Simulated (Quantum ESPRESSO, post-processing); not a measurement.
# CaF2, fluorite type, strained in the (001) plane: a series in biaxial strain in the plane, part 5 of 5

Aim: how the results for CaF2, fluorite type, strained in the (001) plane change with biaxial strain in the plane.

Quantum ESPRESSO 7.5; plane-wave DFT, PBE, GBRV ultrasoft pseudopotentials.

So far. Step 6 (Relaxing cell and ions, -3 %):  The last row is no step: it is a fresh SCF in the final cell with a new plane-wave basis, -0 meV from the row before. Step 9 (Variable-cell relaxation, 3 %):  The last row is no step: it is a fresh SCF in the final cell with a new plane-wave basis, +0 meV from the row before.

## Step 10: SCF with pw.x, 3 %

Contents of m7.scf.in:

```
&control
  prefix = 'm7.scf'
  outdir = './out'
  pseudo_dir = './pseudo'
  calculation = 'scf'
  tprnfor = .true.
/
&system
  ibrav = 0
  nat = 6
  ntyp = 2
  ecutwfc = 40
  ecutrho = 200
  occupations = 'fixed'
  nbnd = 28
/
&electrons
  conv_thr = 1e-09
  mixing_beta = 0.6
  electron_maxstep = 120
/
ATOMIC_SPECIES
  Ca  40.0780  ca_pbe_v1.uspp.F.UPF
  F   18.9984  f_pbe_v1.4.uspp.F.UPF
CELL_PARAMETERS angstrom
  4.01238316400000 0.00000000000000 0.00000000000000
  0.00000000000000 4.01238316400000 0.00000000000000
  0.00000000000000 0.00000000000000 5.43197305800000
ATOMIC_POSITIONS crystal
  Ca  0.000000000000 0.000000000000 0.000000000000
  F   0.500000000000 0.000000000000 0.249999999900
  F   0.000000000000 0.500000000000 0.249999999900
  Ca  0.500000000000 0.500000000000 0.500000000000
  F   0.500000000000 0.000000000000 0.750000000100
  F   0.000000000000 0.500000000000 0.750000000100
K_POINTS automatic
  6 6 6 0 0 0
```

On the command line:

```
> OMP_NUM_THREADS=1 mpirun -n 4 pw.x -nk 4 -in m7.scf.in > m7.scf.out
```

The program printed:

```text
[banner, memory and clock lines left out]
Program PWSCF v.7.5 starts
[...]
Message from routine setup:
[...]
number of electrons       =        48.00
     number of Kohn-Sham states=           28
     kinetic-energy cutoff     =      40.0000  Ry
     charge density cutoff     =     200.0000  Ry
[...]
number of k points=    40
[...]
Dense  grid:    28139 G-vectors     FFT dimensions: (  36,  36,  48)
[...]
Starting wfcs are   36 randomized atomic wfcs
[...]
estimated scf accuracy    <       0.71630302 Ry
[...]
estimated scf accuracy    <       0.39083572 Ry
[...]
estimated scf accuracy    <       0.00653590 Ry
[...]
estimated scf accuracy    <       0.00381568 Ry
[...]
estimated scf accuracy    <       0.00007298 Ry
[...]
estimated scf accuracy    <       0.00000235 Ry
[...]
estimated scf accuracy    <       0.00000176 Ry
[...]
estimated scf accuracy    <       0.00000007 Ry
[...]
estimated scf accuracy    <       0.00000002 Ry
[...]
highest occupied, lowest unoccupied level (ev):     2.8812    9.5680
!    total energy              =    -345.41301090 Ry
     estimated scf accuracy    <          4.7E-11 Ry
[...]
one-electron contribution =    -145.32662725 Ry
     hartree contribution      =      96.02585239 Ry
     xc contribution           =     -61.58766661 Ry
     ewald contribution        =    -234.52456943 Ry
     convergence has been achieved in  10 iterations
[...]
Total force =     0.000001     Total SCF correction =     0.000006
[...]
```

Run time: 12 s. Hardware: 4 MPI ranks of Arm Neoverse V1, shared host; peak memory 0.35 GiB.

This step gave:

* free energy: -4699.5834 eV
* conduction bottom, on the run's zero: 9.568 eV
* gap by band count: 6.687 eV

## Step 11: Complex band structure, 3 %

Contents of m7.cbs.in:

```
&inputcond
  outdir = './out'
  prefixl = 'm7.scf'
  band_file = 'm7.cbs'
  ikind = 0
  ewind = 4.0
  epsproj = 1e-05
  nz1 = 7
  energy0 = 9.45
  denergy = -0.15
/
3
  0.00000000 0.00000000 1.00000000
  0.50000000 0.00000000 1.00000000
  0.50000000 0.50000000 1.00000000
71
```

On the command line:

```
> OMP_NUM_THREADS=1 mpirun -n 4 pwcond.x -in m7.cbs.in > m7.cbs.out
```

The program printed:

```text
[banner, memory and clock lines left out]
Program PWCOND v.7.5 starts
[citation notice left out]

[...]
./out/m7.scf.save/

     IMPORTANT: XC functional enforced from input :
     Exchange-correlation= PBE
                           (   1   4   3   4   0   0   0)
     Any further DFT definition will be discarded
     Please, verify this is what you really want

     Check: negative core charge=   -0.000001
     Reading collected, re-writing distributed wavefunctions

===== INPUT FILE containing the left lead =====

     GEOMETRY:

[...]
Right moving states:
   k1(2pi/a)   k2(2pi/a)   E-Ef (eV)
  -0.4276926   0.0000000  -0.9000000
  -0.4276926   0.0000000  -0.9000000
 Left moving states:
   k1(2pi/a)   k2(2pi/a)   E-Ef (eV)
   0.4276926  -0.0000000  -0.9000000
   0.4276926  -0.0000000  -0.9000000

---  E-Ef =   -1.0500000  k =    0.5000000   0.5000000
---  ie =         71  ik =          3
 Nchannels of the left tip =            2
 Right moving states:
   k1(2pi/a)   k2(2pi/a)   E-Ef (eV)
  -0.4912746  -0.0000000  -1.0500000
  -0.4912746  -0.0000000  -1.0500000
 Left moving states:
   k1(2pi/a)   k2(2pi/a)   E-Ef (eV)
   0.4912746  -0.0000000  -1.0500000
   0.4912746  -0.0000000  -1.0500000

[...]
```

Elapsed: 3.8 min, on 4 MPI ranks; peak memory 0.28 GiB; 15 min of CPU time.

K across = (0, 0) in the cell's reciprocal vectors; values within 0.0025 1/Å of each other count once, columns are sorted by size at each energy, a dash where no further value was kept. The Im kz of the slowest decaying states by energy, zero at the highest filled level of the SCF mesh:

```tsv
energy (eV)	decay 1 (Å⁻¹)	decay 2 (Å⁻¹)	decay 3 (Å⁻¹)
-1.050	0.523	0.752	1.29
-0.450	0.23	1.25	1.28
0.000	0.183	0.739	1.23
0.450	0.294	0.31	0.886
1.050	0.402	0.422	1.00
1.500	0.446	0.483	1.06
1.950	0.476	0.528	1.10
2.550	0.501	0.572	1.05
3.000	0.509	0.595	1.02
3.450	0.509	0.612	0.989
4.050	0.496	0.626	0.946
4.500	0.475	0.631	0.907
4.950	0.443	0.631	0.856
5.550	0.377	0.624	0.778
6.000	0.303	0.612	0.71
6.450	0.183	0.595	0.628
7.050	0.482	0.559	0.736
7.500	0.302	0.521	0.697
7.950	0.467	0.61	0.647
8.550	0.072	0.163	0.352
9.000	0.167	0.371	1.10
```

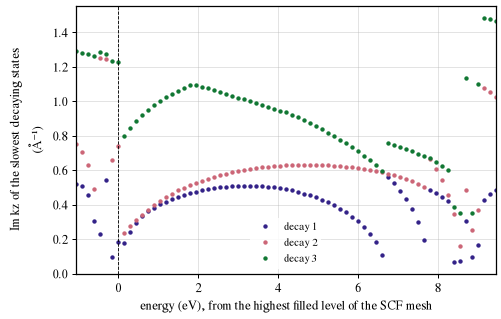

Im kz of the slowest decaying states, plotted against energy.

## Step 12: Variable-cell relaxation, 4 %

Contents of m8.relax.in:

```
&control
  prefix = 'm8.relax'
  outdir = './out'
  pseudo_dir = './pseudo'
  nstep = 40
  forc_conv_thr = 0.001
  calculation = 'vc-relax'
/
&system
  ibrav = 0
  nat = 6
  ntyp = 2
  ecutwfc = 50
  ecutrho = 250
  occupations = 'fixed'
/
&electrons
  conv_thr = 1e-10
  mixing_beta = 0.6
  electron_maxstep = 120
/
&ions
/
&cell
  cell_dofree = 'z'
  press_conv_thr = 0.3
/
ATOMIC_SPECIES
  Ca  40.0780  ca_pbe_v1.uspp.F.UPF
  F   18.9984  f_pbe_v1.4.uspp.F.UPF
CELL_PARAMETERS angstrom
  4.05133834040000 0.00000000000000 0.00000000000000
  0.00000000000000 4.05133834040000 0.00000000000000
  0.00000000000000 0.00000000000000 5.50908995300000
ATOMIC_POSITIONS crystal
  Ca  0.000000000000 0.000000000000 0.000000000000
  F   0.500000000000 0.000000000000 0.250000000400
  F   0.000000000000 0.500000000000 0.250000000400
  Ca  0.500000000000 0.500000000000 0.500000000000
  F   0.500000000000 0.000000000000 0.749999999600
  F   0.000000000000 0.500000000000 0.749999999600
K_POINTS automatic
  6 6 6 0 0 0
```

On the command line:

```
> OMP_NUM_THREADS=1 mpirun -n 4 pw.x -nk 4 -in m8.relax.in > m8.relax.out
```

The program printed:

```text
[banner, memory and clock lines left out]
Program PWSCF v.7.5 starts
[...]
Message from routine setup:
[...]
number of electrons       =        48.00
     number of Kohn-Sham states=           24
     kinetic-energy cutoff     =      50.0000  Ry
     charge density cutoff     =     250.0000  Ry
[...]
number of k points=    40
[...]
Dense  grid:    40813 G-vectors     FFT dimensions: (  40,  40,  54)
[...]
Starting wfcs are   36 randomized atomic wfcs
[...]
estimated scf accuracy    <       0.73450064 Ry
[...]
estimated scf accuracy    <       0.41326086 Ry
[...]
estimated scf accuracy    <       0.00683544 Ry
[...]
estimated scf accuracy    <       0.00655705 Ry
[...]
estimated scf accuracy    <       0.00145065 Ry
[...]
estimated scf accuracy    <       0.00003148 Ry
[...]
estimated scf accuracy    <       0.00000131 Ry
[...]
estimated scf accuracy    <       0.00000099 Ry
[...]
estimated scf accuracy    <       0.00000138 Ry
[...]
estimated scf accuracy    <       0.00000004 Ry
[...]
estimated scf accuracy    <          7.4E-10 Ry
[...]
highest occupied level (ev):     2.5648
!    total energy              =    -345.40898150 Ry
     estimated scf accuracy    <          2.4E-11 Ry
[...]
one-electron contribution =    -149.43967479 Ry
     hartree contribution      =      97.47812737 Ry
     xc contribution           =     -61.52452654 Ry
     ewald contribution        =    -231.92290754 Ry
     convergence has been achieved in  12 iterations
[...]
Total force =     0.000000     Total SCF correction =     0.000000
[...]
estimated scf accuracy    <       0.00000484 Ry
[...]
estimated scf accuracy    <       0.00000169 Ry
[...]
estimated scf accuracy    <       0.00000009 Ry
[...]
estimated scf accuracy    <       0.00000001 Ry
[...]
estimated scf accuracy    <          2.1E-10 Ry
[...]
highest occupied level (ev):     2.6170
!    total energy              =    -345.40933727 Ry
     estimated scf accuracy    <          2.4E-11 Ry
[...]
one-electron contribution =    -148.93968977 Ry
     hartree contribution      =      97.30184697 Ry
     xc contribution           =     -61.53191352 Ry
     ewald contribution        =    -232.23958095 Ry
     convergence has been achieved in   6 iterations
[...]
Total force =     0.000000     Total SCF correction =     0.000000
[...]
estimated scf accuracy    <       0.00000583 Ry
[...]
estimated scf accuracy    <       0.00000201 Ry
[...]
estimated scf accuracy    <       0.00000011 Ry
[...]
estimated scf accuracy    <       0.00000001 Ry
[...]
estimated scf accuracy    <          2.7E-10 Ry
[...]
estimated scf accuracy    <          2.0E-11 Ry
[...]
estimated scf accuracy    <          2.9E-12 Ry
[...]
estimated scf accuracy    <          2.5E-12 Ry
[...]
highest occupied level (ev):     2.6755
!    total energy              =    -345.40962725 Ry
     estimated scf accuracy    <          1.8E-13 Ry
[...]
one-electron contribution =    -148.38637284 Ry
     hartree contribution      =      97.10707235 Ry
     xc contribution           =     -61.54008781 Ry
     ewald contribution        =    -232.59023895 Ry
     convergence has been achieved in   9 iterations
[...]
Total force =     0.000000     Total SCF correction =     0.000000
[...]
estimated scf accuracy    <       0.00001298 Ry
[...]
estimated scf accuracy    <       0.00000464 Ry
[...]
estimated scf accuracy    <       0.00000025 Ry
[...]
estimated scf accuracy    <       0.00000003 Ry
[...]
estimated scf accuracy    <          5.6E-10 Ry
[...]
estimated scf accuracy    <          7.7E-11 Ry
[...]
estimated scf accuracy    <          1.2E-11 Ry
[...]
estimated scf accuracy    <          9.1E-12 Ry
[...]
highest occupied level (ev):     2.7653
!    total energy              =    -345.40985828 Ry
     estimated scf accuracy    <          8.1E-13 Ry
[...]
one-electron contribution =    -147.55002823 Ry
     hartree contribution      =      96.81349710 Ry
     xc contribution           =     -61.55250853 Ry
     ewald contribution        =    -233.12081863 Ry
     convergence has been achieved in   9 iterations
[...]
Total force =     0.000000     Total SCF correction =     0.000000
[...]
estimated scf accuracy    <       0.00000240 Ry
[...]
estimated scf accuracy    <       0.00000087 Ry
[...]
estimated scf accuracy    <       0.00000005 Ry
[...]
estimated scf accuracy    <          6.2E-09 Ry
[...]
estimated scf accuracy    <          1.1E-10 Ry
[...]
estimated scf accuracy    <          1.8E-11 Ry
[...]
estimated scf accuracy    <          1.7E-12 Ry
[...]
highest occupied level (ev):     2.8047
!    total energy              =    -345.40988067 Ry
     estimated scf accuracy    <          8.4E-13 Ry
[...]
one-electron contribution =    -147.18811497 Ry
     hartree contribution      =      96.68675580 Ry
     xc contribution           =     -61.55790425 Ry
     ewald contribution        =    -233.35061725 Ry
     convergence has been achieved in   8 iterations
[...]
Total force =     0.000000     Total SCF correction =     0.000000
[...]
number of electrons       =        48.00
     number of Kohn-Sham states=           24
     kinetic-energy cutoff     =      50.0000  Ry
     charge density cutoff     =     250.0000  Ry
[...]
number of k points=    40
[...]
Dense  grid:    40035 G-vectors     FFT dimensions: (  40,  40,  54)
[...]
Starting wfcs are   36 randomized atomic wfcs
[...]
estimated scf accuracy    <       0.69889921 Ry
[...]
estimated scf accuracy    <       0.36774355 Ry
[...]
estimated scf accuracy    <       0.00622008 Ry
[...]
estimated scf accuracy    <       0.00451427 Ry
[...]
estimated scf accuracy    <       0.00068018 Ry
[...]
estimated scf accuracy    <       0.00001515 Ry
[...]
estimated scf accuracy    <       0.00000074 Ry
[...]
estimated scf accuracy    <       0.00000177 Ry
[...]
estimated scf accuracy    <       0.00000017 Ry
[...]
estimated scf accuracy    <          4.2E-09 Ry
[...]
estimated scf accuracy    <          2.4E-09 Ry
[...]
estimated scf accuracy    <          1.3E-11 Ry
[...]
estimated scf accuracy    <          5.2E-11 Ry
[...]
highest occupied level (ev):     2.8047
!    total energy              =    -345.40986183 Ry
     estimated scf accuracy    <          4.9E-14 Ry
[...]
one-electron contribution =    -147.18810476 Ry
     hartree contribution      =      96.68675663 Ry
     xc contribution           =     -61.55789645 Ry
     ewald contribution        =    -233.35061725 Ry
     convergence has been achieved in  14 iterations
[...]
Total force =     0.000000     Total SCF correction =     0.000000
[...]
```

Elapsed: 99 s, on 4 MPI ranks; peak memory 0.45 GiB.

Relaxation path:

```tsv
step	energy less that of the first step (eV)	largest force (eV/Å)	volume (Å³)
1	0.0000	0.0000	90.42
2	-0.0048	0.0000	90.06
3	-0.0088	0.0000	89.65
4	-0.0119	0.0000	89.05
5	-0.0122	0.0000	88.79
6	-0.0120	0.0000	88.79
```

```tsv
conventional cell, symmetrised	before	after	change
a (Å)	4.051	4.051	-0.0 %
b (Å)	4.051	4.051	-0.0 %
c (Å)	5.509	5.410	-1.8 %
volume (Å³/atom)	15.07	14.80	-1.8 %
```

Final coordinates:

```xyz
6
Lattice="4.0513 0.0000 0.0000 0.0000 4.0513 0.0000 0.0000 0.0000 5.4097" Properties=species:S:1:pos:R:3 pbc="T T T"
Ca    0.0000    0.0000    0.0000
F     2.0257    0.0000    1.3524
F     0.0000    2.0257    1.3524
Ca    2.0257    2.0257    2.7049
F     2.0257    0.0000    4.0573
F     0.0000    2.0257    4.0573
```

 The last row is no step: it is a fresh SCF in the final cell with a new plane-wave basis, +0 meV from the row before.

Numbers from this step:

| Quantity | Value |
| --- | --- |
| free energy | -4699.5406 eV |
| valence top, on the run's zero | 2.805 eV |

## Step 13: SCF with pw.x, 4 %

Contents of m8.scf.in:

```
&control
  prefix = 'm8.scf'
  outdir = './out'
  pseudo_dir = './pseudo'
  calculation = 'scf'
  tprnfor = .true.
/
&system
  ibrav = 0
  nat = 6
  ntyp = 2
  ecutwfc = 40
  ecutrho = 200
  occupations = 'fixed'
  nbnd = 28
/
&electrons
  conv_thr = 1e-09
  mixing_beta = 0.6
  electron_maxstep = 120
/
ATOMIC_SPECIES
  Ca  40.0780  ca_pbe_v1.uspp.F.UPF
  F   18.9984  f_pbe_v1.4.uspp.F.UPF
CELL_PARAMETERS angstrom
  4.05133834000000 0.00000000000000 0.00000000000000
  0.00000000000000 4.05133834000000 0.00000000000000
  0.00000000000000 0.00000000000000 5.40973730300000
ATOMIC_POSITIONS crystal
  Ca  0.000000000000 0.000000000000 0.000000000000
  F   0.500000000000 0.000000000000 0.249999999700
  F   0.000000000000 0.500000000000 0.249999999700
  Ca  0.500000000000 0.500000000000 0.500000000000
  F   0.500000000000 0.000000000000 0.750000000300
  F   0.000000000000 0.500000000000 0.750000000300
K_POINTS automatic
  6 6 6 0 0 0
```

On the command line:

```
> OMP_NUM_THREADS=1 mpirun -n 4 pw.x -nk 4 -in m8.scf.in > m8.scf.out
```

The program printed:

```text
[banner, memory and clock lines left out]
Program PWSCF v.7.5 starts
[...]
Message from routine setup:
[...]
number of electrons       =        48.00
     number of Kohn-Sham states=           28
     kinetic-energy cutoff     =      40.0000  Ry
     charge density cutoff     =     200.0000  Ry
[...]
number of k points=    40
[...]
Dense  grid:    28635 G-vectors     FFT dimensions: (  36,  36,  48)
[...]
Starting wfcs are   36 randomized atomic wfcs
[...]
estimated scf accuracy    <       0.72410604 Ry
[...]
estimated scf accuracy    <       0.40068514 Ry
[...]
estimated scf accuracy    <       0.00662470 Ry
[...]
estimated scf accuracy    <       0.00390440 Ry
[...]
estimated scf accuracy    <       0.00013076 Ry
[...]
estimated scf accuracy    <       0.00000309 Ry
[...]
estimated scf accuracy    <       0.00000216 Ry
[...]
estimated scf accuracy    <          3.8E-09 Ry
[...]
estimated scf accuracy    <          4.0E-09 Ry
[...]
highest occupied, lowest unoccupied level (ev):     2.8048    9.3339
!    total energy              =    -345.40877328 Ry
     estimated scf accuracy    <          3.1E-11 Ry
[...]
one-electron contribution =    -147.18548092 Ry
     hartree contribution      =      96.68516699 Ry
     xc contribution           =     -61.55784209 Ry
     ewald contribution        =    -233.35061728 Ry
     convergence has been achieved in  10 iterations
[...]
Total force =     0.000001     Total SCF correction =     0.000004
[...]
```

Wall time 12 s (4 MPI ranks); peak memory 0.36 GiB; 48 s of CPU time.

Read from the output:

| Quantity | Value |
| --- | --- |
| free energy | -4699.5258 eV |
| conduction bottom, on the run's zero | 9.334 eV |
| gap by band count | 6.529 eV |

## Step 14: Complex bands with pwcond.x, 4 %

m8.cbs.in, as its differences from the input of step 11:

```diff
@@ -2,4 +2,4 @@
   outdir = './out'
-  prefixl = 'm7.scf'
-  band_file = 'm7.cbs'
+  prefixl = 'm8.scf'
+  band_file = 'm8.cbs'
   ikind = 0
```

On the command line:

```
> OMP_NUM_THREADS=1 mpirun -n 4 pwcond.x -in m8.cbs.in > m8.cbs.out
```

The program printed:

```text
[banner, memory and clock lines left out]
Program PWCOND v.7.5 starts
[citation notice left out]

[...]
./out/m8.scf.save/

     IMPORTANT: XC functional enforced from input :
     Exchange-correlation= PBE
                           (   1   4   3   4   0   0   0)
     Any further DFT definition will be discarded
     Please, verify this is what you really want

     Check: negative core charge=   -0.000001
     Reading collected, re-writing distributed wavefunctions

===== INPUT FILE containing the left lead =====

     GEOMETRY:

[...]
Right moving states:
   k1(2pi/a)   k2(2pi/a)   E-Ef (eV)
  -0.4236605   0.0000000  -0.9000000
  -0.4236605   0.0000000  -0.9000000
 Left moving states:
   k1(2pi/a)   k2(2pi/a)   E-Ef (eV)
   0.4236605   0.0000000  -0.9000000
   0.4236605   0.0000000  -0.9000000

---  E-Ef =   -1.0500000  k =    0.5000000   0.5000000
---  ie =         71  ik =          3
 Nchannels of the left tip =            2
 Right moving states:
   k1(2pi/a)   k2(2pi/a)   E-Ef (eV)
  -0.4844058   0.0000000  -1.0500000
  -0.4844058   0.0000000  -1.0500000
 Left moving states:
   k1(2pi/a)   k2(2pi/a)   E-Ef (eV)
   0.4844058   0.0000000  -1.0500000
   0.4844058   0.0000000  -1.0500000

[...]
```

It took 3.7 min on 4 MPI ranks; peak memory 0.28 GiB.

K across = (0, 0) in the cell's reciprocal vectors; values within 0.0025 1/Å of each other count once, columns are sorted by size at each energy, a dash where no further value was kept. Table of Im kz of the slowest decaying states by energy, zero at the highest filled level of the SCF mesh:

```tsv
energy (eV)	decay 1 (Å⁻¹)	decay 2 (Å⁻¹)	decay 3 (Å⁻¹)
-1.050	0.534	0.716	1.27
-0.450	0.43	0.433	1.24
0.000	0.177	0.774	1.21
0.450	0.293	0.307	0.91
1.050	0.4	0.421	1.02
1.500	0.444	0.482	1.08
1.950	0.474	0.528	1.08
2.550	0.498	0.571	1.04
3.000	0.506	0.595	1.00
3.450	0.505	0.612	0.972
4.050	0.489	0.626	0.929
4.500	0.465	0.631	0.89
4.950	0.429	0.631	0.838
5.550	0.355	0.623	0.757
6.000	0.27	0.611	0.686
6.450	0.107	0.593	0.601
7.050	0.443	0.556	0.725
7.500	0.227	0.515	0.684
7.950	0.458	0.535	0.633
8.550	0.329	0.509	1.16
9.000	0.046	0.4	1.10
```

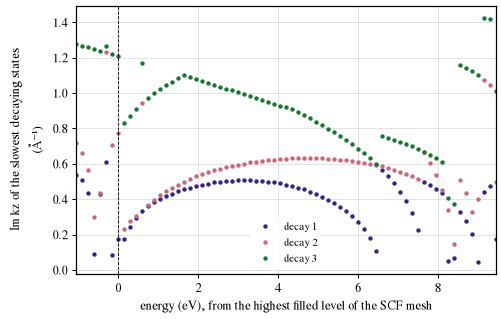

Im kz of the slowest decaying states against energy.

## Step 15: The series side by side

The series in one table, energies over the lowest:

```tsv
biaxial strain in the plane	energy (eV)	gap on the mesh (eV)	peak of the slowest decay at Γ (1/Å)	energy of that peak over the valence top (eV)	peak of the slowest decay at (1/2, 0) (1/Å)	peak of the slowest decay at (1/2, 1/2) (1/Å)
-4 %	0.1562	7.25	0.527	3	0.741	0.909
-3 %	0.0865	7.25	0.526	3.15	0.733	0.904
-2 %	0.0378	7.23	0.524	3.15	0.725	0.895
-1 %	0.0095	7.191	0.522	3.3	0.717	0.881
0 %	0.0000	7.137	0.519	3.3	0.71	0.869
1 %	0.0087	6.993	0.517	3.3	0.703	0.856
2 %	0.0346	6.842	0.513	3.15	0.696	0.844
3 %	0.0767	6.687	0.51	3.15	0.69	0.834
4 %	0.1344	6.529	0.506	3	0.683	0.821
```

## Step 16: A check by hand

Within ±2 % E = 90.4 eV × ε². With E = V M ε² for equal strain along both axes, M = 90.4/83.60 Å³ × 160.2 = 173 GPa.

## Step 17: Summary of results

| Item | Value |
| --- | --- |
| gap on the mesh, at -4 % and at 4 % | 7.25, 6.53 eV |
| peak of the slowest decay at Γ, at -4 % and at 4 % | 0.53, 0.51 1/Å |
| energy of that peak over the valence top, at -4 % and at 4 % | 3.00, 3.00 eV |
| peak of the slowest decay at (1/2, 0), at -4 % and at 4 % | 0.74, 0.68 1/Å |
| biaxial modulus, with c free | 173 GPa |

In words: The series holds 9 members (PBE, GBRV ultrasoft). From -4 % to 4 % the gap on the mesh falls from 7.25 to 6.53 eV. From -4 % to 4 % the peak of the slowest decay at Γ falls from 0.53 to 0.51 1/Å. From -4 % to 4 % the energy of that peak over the valence top goes from 3.00 to 3.00 eV by way of 3.30 at -1 %. From -4 % to 4 % the peak of the slowest decay at (1/2, 0) falls from 0.74 to 0.68 1/Å. Atoms keep their symmetric sites, so polar or tilted distortions are left out; semilocal gaps and decay constants are too small; no spin-orbit coupling; three points across.

[Logs are printed without paths, hosts, clocks, repeated set-up lines and the standing remarks that a program may print on its own settings, such as how far it seeks lower states.]

[Hosts, paths, dates, database ids (printed as entryN), source tags and the programs' standing remarks are cut or masked in the printed files.]

[Maps of the electrostatic potential energy from the unnamed code leave out the sawtooth potential of an applied field or a dipole correction, so their vacuum need not be flat; planar profiles and work functions include it.]
